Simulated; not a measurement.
# A Si vacancy in rutile SiO2, 71 atoms, charge −4, part 2 of 2

PAW. The steps go on from the part before.

## Step 4: Elastic band between the two sites

File in.yaml:

```yaml
crystal:
  lattice:
    - [8.388693, 0.000000, 0.000000]
    - [0.000000, 8.388693, 0.000000]
    - [0.000000, 0.000000, 8.035643]
  atoms:
    - { symbol: Si, position: [0.999759, 0.999888, 0.000937] }
    - { symbol: Si, position: [0.999751, 0.999880, 0.333257] }
    - { symbol: Si, position: [0.999745, 0.999875, 0.665578] }
    - { symbol: Si, position: [0.999761, 0.499884, 0.999704] }
    - { symbol: Si, position: [0.999753, 0.499879, 0.333260] }
    - { symbol: Si, position: [0.999752, 0.499881, 0.666817] }
    - { symbol: Si, position: [0.499756, 0.999884, 0.999706] }
    - { symbol: Si, position: [0.499756, 0.999885, 0.333258] }
    - { symbol: Si, position: [0.499760, 0.999879, 0.666814] }
    - { symbol: Si, position: [0.499756, 0.499891, 0.013938] }
    - { symbol: Si, position: [0.499748, 0.499871, 0.652582] }
    - { symbol: Si, position: [0.252218, 0.252347, 0.171356] }
    - { symbol: Si, position: [0.252195, 0.252323, 0.495196] }
    - { symbol: Si, position: [0.250428, 0.250551, 0.833278] }
    - { symbol: Si, position: [0.258215, 0.741420, 0.165659] }
    - { symbol: Si, position: [0.258218, 0.741413, 0.500858] }
    - { symbol: Si, position: [0.253662, 0.745972, 0.833257] }
    - { symbol: Si, position: [0.741298, 0.258350, 0.165655] }
    - { symbol: Si, position: [0.741289, 0.258344, 0.500858] }
    - { symbol: Si, position: [0.745847, 0.253797, 0.833257] }
    - { symbol: Si, position: [0.747302, 0.747428, 0.171330] }
    - { symbol: Si, position: [0.747293, 0.747417, 0.495169] }
    - { symbol: Si, position: [0.749080, 0.749209, 0.833247] }
    - { symbol: O, position: [0.152864, 0.152994, 0.000178] }
    - { symbol: O, position: [0.147027, 0.147155, 0.333253] }
    - { symbol: O, position: [0.152861, 0.152988, 0.666323] }
    - { symbol: O, position: [0.146870, 0.655686, 0.996538] }
    - { symbol: O, position: [0.151212, 0.653026, 0.333258] }
    - { symbol: O, position: [0.146889, 0.655683, 0.669969] }
    - { symbol: O, position: [0.655555, 0.147006, 0.996536] }
    - { symbol: O, position: [0.652893, 0.151350, 0.333250] }
    - { symbol: O, position: [0.655552, 0.147025, 0.669971] }
    - { symbol: O, position: [0.655289, 0.655423, 0.999766] }
    - { symbol: O, position: [0.661275, 0.661421, 0.333237] }
    - { symbol: O, position: [0.655285, 0.655421, 0.666727] }
    - { symbol: O, position: [0.344224, 0.344343, 0.999801] }
    - { symbol: O, position: [0.338225, 0.338343, 0.333296] }
    - { symbol: O, position: [0.344215, 0.344335, 0.666753] }
    - { symbol: O, position: [0.343961, 0.852735, 0.996545] }
    - { symbol: O, position: [0.346616, 0.848412, 0.333262] }
    - { symbol: O, position: [0.343957, 0.852759, 0.669979] }
    - { symbol: O, position: [0.852622, 0.344084, 0.996543] }
    - { symbol: O, position: [0.848301, 0.346733, 0.333255] }
    - { symbol: O, position: [0.852640, 0.344080, 0.669981] }
    - { symbol: O, position: [0.846645, 0.846770, 0.000197] }
    - { symbol: O, position: [0.852476, 0.852610, 0.333266] }
    - { symbol: O, position: [0.846645, 0.846769, 0.666344] }
    - { symbol: O, position: [0.095035, 0.403050, 0.165579] }
    - { symbol: O, position: [0.095017, 0.403041, 0.500948] }
    - { symbol: O, position: [0.098229, 0.404343, 0.833272] }
    - { symbol: O, position: [0.097662, 0.901984, 0.165124] }
    - { symbol: O, position: [0.097645, 0.901979, 0.501394] }
    - { symbol: O, position: [0.095995, 0.903638, 0.833258] }
    - { symbol: O, position: [0.603654, 0.396030, 0.151056] }
    - { symbol: O, position: [0.603635, 0.396016, 0.515451] }
    - { symbol: O, position: [0.595979, 0.403657, 0.833256] }
    - { symbol: O, position: [0.596592, 0.904614, 0.165572] }
    - { symbol: O, position: [0.596591, 0.904606, 0.500937] }
    - { symbol: O, position: [0.595296, 0.901413, 0.833247] }
    - { symbol: O, position: [0.402920, 0.095161, 0.165580] }
    - { symbol: O, position: [0.402916, 0.095144, 0.500949] }
    - { symbol: O, position: [0.404217, 0.098350, 0.833270] }
    - { symbol: O, position: [0.395872, 0.603749, 0.151064] }
    - { symbol: O, position: [0.395866, 0.603737, 0.515461] }
    - { symbol: O, position: [0.403524, 0.596105, 0.833257] }
    - { symbol: O, position: [0.901861, 0.097789, 0.165123] }
    - { symbol: O, position: [0.901843, 0.097781, 0.501394] }
    - { symbol: O, position: [0.903511, 0.096123, 0.833257] }
    - { symbol: O, position: [0.904489, 0.596718, 0.165572] }
    - { symbol: O, position: [0.904477, 0.596717, 0.500938] }
    - { symbol: O, position: [0.901284, 0.595421, 0.833250] }
  symmetry: { detect: false }
kpoints:
  mp_grid: { grid: [1, 1, 1], shift: [0.25, 0.25, 0.25] }
hamiltonian:
  xc: pbesol
total_charge: -4
scf:
  occupations: { method: fermi_dirac, width: 0.01 }
neb:
  images: 5
  f_tol: 0.06
  max_iterations: 90
  relax_end_points: true
  final_atoms:
    - { symbol: Si, position: [0.999759, 0.999888, 0.000937] }
    - { symbol: Si, position: [0.999751, 0.999880, 0.333257] }
    - { symbol: Si, position: [0.999745, 0.999875, 0.665578] }
    - { symbol: Si, position: [0.999761, 0.499884, 0.999704] }
    - { symbol: Si, position: [0.999753, 0.499879, 0.333260] }
    - { symbol: Si, position: [0.999752, 0.499881, 0.666817] }
    - { symbol: Si, position: [0.499756, 0.999884, 0.999706] }
    - { symbol: Si, position: [0.499756, 0.999885, 0.333258] }
    - { symbol: Si, position: [0.499760, 0.999879, 0.666814] }
    - { symbol: Si, position: [0.499756, 0.499891, 0.013938] }
    - { symbol: Si, position: [0.500000, 0.500000, 0.333330] }
    - { symbol: Si, position: [0.252218, 0.252347, 0.171356] }
    - { symbol: Si, position: [0.252195, 0.252323, 0.495196] }
    - { symbol: Si, position: [0.250428, 0.250551, 0.833278] }
    - { symbol: Si, position: [0.258215, 0.741420, 0.165659] }
    - { symbol: Si, position: [0.258218, 0.741413, 0.500858] }
    - { symbol: Si, position: [0.253662, 0.745972, 0.833257] }
    - { symbol: Si, position: [0.741298, 0.258350, 0.165655] }
    - { symbol: Si, position: [0.741289, 0.258344, 0.500858] }
    - { symbol: Si, position: [0.745847, 0.253797, 0.833257] }
    - { symbol: Si, position: [0.747302, 0.747428, 0.171330] }
    - { symbol: Si, position: [0.747293, 0.747417, 0.495169] }
    - { symbol: Si, position: [0.749080, 0.749209, 0.833247] }
    - { symbol: O, position: [0.152864, 0.152994, 0.000178] }
    - { symbol: O, position: [0.147027, 0.147155, 0.333253] }
    - { symbol: O, position: [0.152861, 0.152988, 0.666323] }
    - { symbol: O, position: [0.146870, 0.655686, 0.996538] }
    - { symbol: O, position: [0.151212, 0.653026, 0.333258] }
    - { symbol: O, position: [0.146889, 0.655683, 0.669969] }
    - { symbol: O, position: [0.655555, 0.147006, 0.996536] }
    - { symbol: O, position: [0.652893, 0.151350, 0.333250] }
    - { symbol: O, position: [0.655552, 0.147025, 0.669971] }
    - { symbol: O, position: [0.655289, 0.655423, 0.999766] }
    - { symbol: O, position: [0.661275, 0.661421, 0.333237] }
    - { symbol: O, position: [0.655285, 0.655421, 0.666727] }
    - { symbol: O, position: [0.344224, 0.344343, 0.999801] }
    - { symbol: O, position: [0.338225, 0.338343, 0.333296] }
    - { symbol: O, position: [0.344215, 0.344335, 0.666753] }
    - { symbol: O, position: [0.343961, 0.852735, 0.996545] }
    - { symbol: O, position: [0.346616, 0.848412, 0.333262] }
    - { symbol: O, position: [0.343957, 0.852759, 0.669979] }
    - { symbol: O, position: [0.852622, 0.344084, 0.996543] }
    - { symbol: O, position: [0.848301, 0.346733, 0.333255] }
    - { symbol: O, position: [0.852640, 0.344080, 0.669981] }
    - { symbol: O, position: [0.846645, 0.846770, 0.000197] }
    - { symbol: O, position: [0.852476, 0.852610, 0.333266] }
    - { symbol: O, position: [0.846645, 0.846769, 0.666344] }
    - { symbol: O, position: [0.095035, 0.403050, 0.165579] }
    - { symbol: O, position: [0.095017, 0.403041, 0.500948] }
    - { symbol: O, position: [0.098229, 0.404343, 0.833272] }
    - { symbol: O, position: [0.097662, 0.901984, 0.165124] }
    - { symbol: O, position: [0.097645, 0.901979, 0.501394] }
    - { symbol: O, position: [0.095995, 0.903638, 0.833258] }
    - { symbol: O, position: [0.603654, 0.396030, 0.151056] }
    - { symbol: O, position: [0.603635, 0.396016, 0.515451] }
    - { symbol: O, position: [0.595979, 0.403657, 0.833256] }
    - { symbol: O, position: [0.596592, 0.904614, 0.165572] }
    - { symbol: O, position: [0.596591, 0.904606, 0.500937] }
    - { symbol: O, position: [0.595296, 0.901413, 0.833247] }
    - { symbol: O, position: [0.402920, 0.095161, 0.165580] }
    - { symbol: O, position: [0.402916, 0.095144, 0.500949] }
    - { symbol: O, position: [0.404217, 0.098350, 0.833270] }
    - { symbol: O, position: [0.395872, 0.603749, 0.151064] }
    - { symbol: O, position: [0.395866, 0.603737, 0.515461] }
    - { symbol: O, position: [0.403524, 0.596105, 0.833257] }
    - { symbol: O, position: [0.901861, 0.097789, 0.165123] }
    - { symbol: O, position: [0.901843, 0.097781, 0.501394] }
    - { symbol: O, position: [0.903511, 0.096123, 0.833257] }
    - { symbol: O, position: [0.904489, 0.596718, 0.165572] }
    - { symbol: O, position: [0.904477, 0.596717, 0.500938] }
    - { symbol: O, position: [0.901284, 0.595421, 0.833250] }
```

Command:

```
> dft run in.yaml --threads 8 --pin off --max-ram 118750MiB --runs-dir r --events-out ev --progress --plain --backend cuda --devices 0, --max-vram 170GiB
```

Only the run's report was kept, not its log:

| item | value |
| --- | --- |
| plane waves | 10999 |
| k points | 1 |
| bands | 263 |
| electrons | 384 |
| SCF iterations of the last step | 3 |
| free energy (eV) | -41235.9351 |
| E at zero smearing (eV) | -41235.9351 |
| Fermi energy (eV) | 13.012 |
| largest force (eV/Å) | 0.006 on atom 64 |

Run time: 59 s. Hardware: 1 × NVIDIA GB200 with 8 threads of Arm Neoverse-V2, shared host; peak host memory 2 GiB.

Images of the final band:

| image | path (Å) | energy (eV) | Si11: x | y | z (Å) |
| --- | --- | --- | --- | --- | --- |
| 0 | 0.00 | 0.000 | 4.192 | 4.193 | 5.244 |
| 1 | 0.50 | 1.010 | 4.064 | 4.064 | 4.918 |
| 2 | 1.01 | 2.809 | 3.894 | 3.895 | 4.522 |
| 3 | 1.51 | 2.832 | 3.738 | 3.738 | 4.099 |
| 4 | 2.01 | 3.009 | 3.830 | 3.832 | 3.674 |
| 5 | 2.61 | 1.406 | 4.032 | 4.033 | 3.193 |
| 6 | 3.21 | 0.000 | 4.192 | 4.193 | 2.792 |

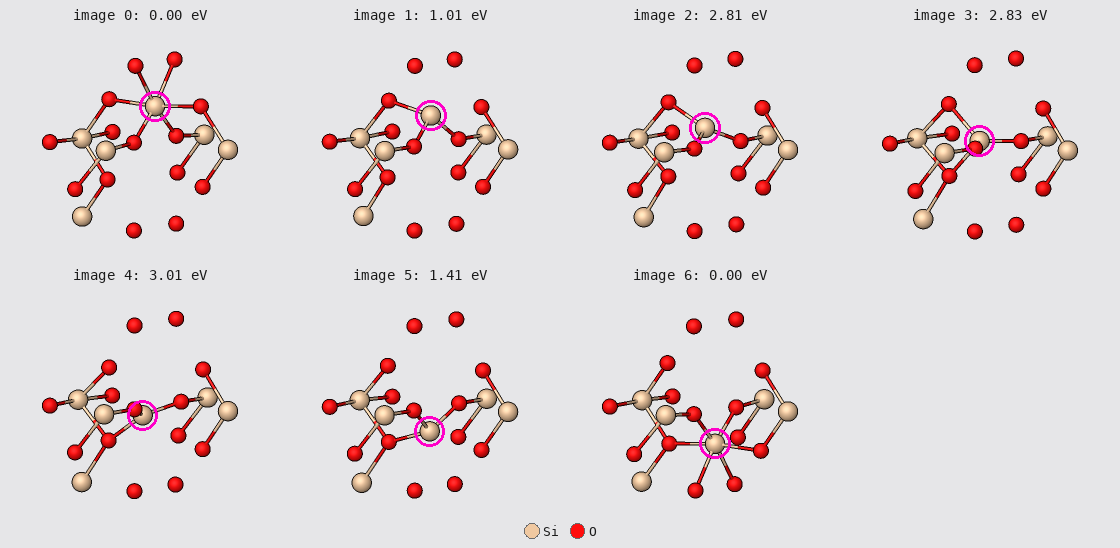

The atoms about the path in each image; Si11 is ringed.

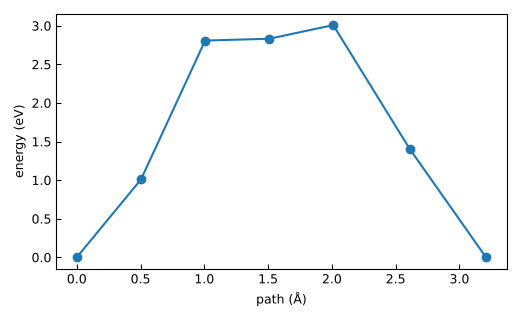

Energy along the path.

At the highest image the nearest atoms to Si11 are O64 at 1.53 Å, O55 at 1.53 Å, O37 at 1.66 Å, O38 at 2.02 Å, O34 at 2.60 Å.

The barrier read from these images is 3.01 eV, at the single k point (¼, ¼, ¼) in a cell of 71 atoms.

## Step 5: HSE06 on the same atoms

File in.yaml:

```yaml
crystal:
  lattice:
    - [8.388693, 0.000000, 0.000000]
    - [0.000000, 8.388693, 0.000000]
    - [0.000000, 0.000000, 8.035643]
  atoms:
    - { symbol: Si, position: [0.998357, 0.998482, 0.999312] }
    - { symbol: Si, position: [0.997103, 0.997231, 0.328769] }
    - { symbol: Si, position: [0.997471, 0.997600, 0.671221] }
    - { symbol: Si, position: [0.001908, 0.500910, 0.999685] }
    - { symbol: Si, position: [0.998907, 0.500406, 0.332985] }
    - { symbol: Si, position: [0.999855, 0.500926, 0.666387] }
    - { symbol: Si, position: [0.500782, 0.002036, 0.999687] }
    - { symbol: Si, position: [0.500277, 0.999037, 0.332983] }
    - { symbol: Si, position: [0.500806, 0.999983, 0.666390] }
    - { symbol: Si, position: [0.502214, 0.502333, 0.999576] }
    - { symbol: Si, position: [0.456624, 0.456795, 0.457175] }
    - { symbol: Si, position: [0.249702, 0.249835, 0.160568] }
    - { symbol: Si, position: [0.237312, 0.237427, 0.501112] }
    - { symbol: Si, position: [0.257010, 0.257141, 0.827415] }
    - { symbol: Si, position: [0.260189, 0.740849, 0.164945] }
    - { symbol: Si, position: [0.247124, 0.755468, 0.500310] }
    - { symbol: Si, position: [0.261087, 0.740488, 0.835371] }
    - { symbol: Si, position: [0.740713, 0.260308, 0.164942] }
    - { symbol: Si, position: [0.755340, 0.247260, 0.500301] }
    - { symbol: Si, position: [0.740357, 0.261205, 0.835367] }
    - { symbol: Si, position: [0.746573, 0.746698, 0.171194] }
    - { symbol: Si, position: [0.745940, 0.746068, 0.501750] }
    - { symbol: Si, position: [0.746761, 0.746887, 0.830063] }
    - { symbol: O, position: [0.153788, 0.153905, 0.996639] }
    - { symbol: O, position: [0.150434, 0.150548, 0.329212] }
    - { symbol: O, position: [0.149246, 0.149360, 0.669129] }
    - { symbol: O, position: [0.144522, 0.657978, 0.000800] }
    - { symbol: O, position: [0.148485, 0.656156, 0.333204] }
    - { symbol: O, position: [0.148731, 0.656632, 0.666735] }
    - { symbol: O, position: [0.657863, 0.144632, 0.000799] }
    - { symbol: O, position: [0.656049, 0.148583, 0.333192] }
    - { symbol: O, position: [0.656538, 0.148820, 0.666748] }
    - { symbol: O, position: [0.655993, 0.656102, 0.001334] }
    - { symbol: O, position: [0.660195, 0.660288, 0.335858] }
    - { symbol: O, position: [0.661685, 0.661788, 0.666902] }
    - { symbol: O, position: [0.344974, 0.345115, 0.998651] }
    - { symbol: O, position: [0.340767, 0.340883, 0.341979] }
    - { symbol: O, position: [0.342666, 0.342833, 0.644773] }
    - { symbol: O, position: [0.343369, 0.857982, 0.000748] }
    - { symbol: O, position: [0.342624, 0.854578, 0.330863] }
    - { symbol: O, position: [0.342804, 0.855108, 0.668850] }
    - { symbol: O, position: [0.857845, 0.343506, 0.000747] }
    - { symbol: O, position: [0.854414, 0.342778, 0.330872] }
    - { symbol: O, position: [0.854960, 0.342950, 0.668839] }
    - { symbol: O, position: [0.845831, 0.845967, 0.000439] }
    - { symbol: O, position: [0.850712, 0.850850, 0.334094] }
    - { symbol: O, position: [0.851895, 0.852035, 0.666223] }
    - { symbol: O, position: [0.102193, 0.404473, 0.167488] }
    - { symbol: O, position: [0.094246, 0.400317, 0.498273] }
    - { symbol: O, position: [0.102833, 0.405497, 0.830577] }
    - { symbol: O, position: [0.096910, 0.903467, 0.165288] }
    - { symbol: O, position: [0.097646, 0.906416, 0.499446] }
    - { symbol: O, position: [0.096875, 0.902768, 0.834635] }
    - { symbol: O, position: [0.598857, 0.397651, 0.160011] }
    - { symbol: O, position: [0.622357, 0.393531, 0.502788] }
    - { symbol: O, position: [0.601665, 0.397581, 0.847722] }
    - { symbol: O, position: [0.594338, 0.903996, 0.166770] }
    - { symbol: O, position: [0.596078, 0.906296, 0.499961] }
    - { symbol: O, position: [0.594538, 0.904612, 0.833776] }
    - { symbol: O, position: [0.404357, 0.102332, 0.167482] }
    - { symbol: O, position: [0.400206, 0.094387, 0.498283] }
    - { symbol: O, position: [0.405382, 0.102976, 0.830576] }
    - { symbol: O, position: [0.397540, 0.598989, 0.160017] }
    - { symbol: O, position: [0.393525, 0.622604, 0.502745] }
    - { symbol: O, position: [0.397478, 0.601801, 0.847723] }
    - { symbol: O, position: [0.903355, 0.097052, 0.165288] }
    - { symbol: O, position: [0.906301, 0.097784, 0.499444] }
    - { symbol: O, position: [0.902659, 0.097016, 0.834637] }
    - { symbol: O, position: [0.903889, 0.594479, 0.166769] }
    - { symbol: O, position: [0.906187, 0.596219, 0.499963] }
    - { symbol: O, position: [0.904504, 0.594680, 0.833772] }
  symmetry: { detect: false }
kpoints:
  mp_grid: { grid: [1, 1, 1], shift: [0.25, 0.25, 0.25] }
hamiltonian:
  xc: hse06
total_charge: -4
scf:
  occupations: { method: fermi_dirac, width: 0.01 }
output:
  forces: true
  eigenvalues: true
  populations: true
  charged_corrections: { epsilon: 11 }
  eigenstates: { kpoints: [[0.25, 0.25, 0.25]], e_range: [-6.0, 6.0], localisation: true }
```

Command:

```
> dft run in.yaml --threads 8 --pin off --max-ram 118750MiB --runs-dir r --events-out ev --progress --plain --backend cuda --devices 0, --max-vram 170GiB
```

The log of this run was not kept. Its report gave:

| item | value |
| --- | --- |
| plane waves | 10999 |
| k points | 1 |
| bands | 263 |
| electrons | 384 |
| SCF iterations | 15 |
| outer exchange loops | 2 |
| free energy (eV) | -41881.5165 |
| E at zero smearing (eV) | -41881.5165 |
| Fermi energy (eV) | 12.833 |
| largest force (eV/Å) | 0.543 on atom 35 |
| monopole term (eV) | 3.591 |

Run time: 8.4 s. Hardware: 1 × NVIDIA GB200 with 8 threads of Arm Neoverse-V2, shared host; peak host memory 2.5 GiB.

At the single k point (¼, ¼, ¼) the filled levels end at 9.085 eV and the empty ones begin at 16.580 eV, a spacing of 7.49 eV.

Frontier states and how far they spread:

| level (eV) | spin | filling | atoms sharing it | main element | its share | largest atom |
| --- | --- | --- | --- | --- | --- | --- |
| -0.54 | both | 2.00 | 8.1 | O | 0.97 | O54 (0.20) |
| -0.53 | both | 2.00 | 9.3 | O | 0.96 | O56 (0.17) |
| -0.40 | both | 2.00 | 6.8 | O | 0.95 | O56 (0.25) |
| -0.25 | both | 2.00 | 10.6 | O | 0.97 | O65 (0.19) |
| 0.00 | both | 2.00 | 5.8 | O | 0.96 | O56 (0.27) |
| 7.49 | both | 0.00 | 25.6 | O | 0.51 | Si11 (0.12) |

## Step 6: Outcome

The summary covers parts 1 to 2.

| level | time | top filled to lowest empty (eV) |
| --- | --- | --- |
| PBEsol, relaxation | 3.4 s (GPU) | 5.95 |
| HSE06 | 10 s (GPU) | 8.07 |
| HSE06, at the band's top | 8.4 s (GPU) | 7.49 |

| quantity | value |
| --- | --- |
| relaxation | 5 recorded steps, 6.02 eV gained |
| largest shift | 0.17 Å (O63) |
| barrier forwards, backwards | 3.01, 3.01 eV |
| jump | Si by 2.45 Å |
| band iterations | 29 |
| top less start by HSE06 | 2.99 eV |

**Reading.** The relaxation lowers the energy by 6.02 eV; the largest shift is 0.17 Å (O63). The PBEsol barrier is 3.01 eV forwards and 3.01 eV back, about 116 times kT at 300 K, without charge corrections. The cell's size and k points aren't converged for it. The top is a first-order saddle. On the same two geometries HSE06 gives 2.99 eV. At the same k points, PBEsol gives a spacing 2.12 eV smaller than the 8.07 eV of HSE06. In a defect cell this spacing can involve defect levels, so it need not be the gap.
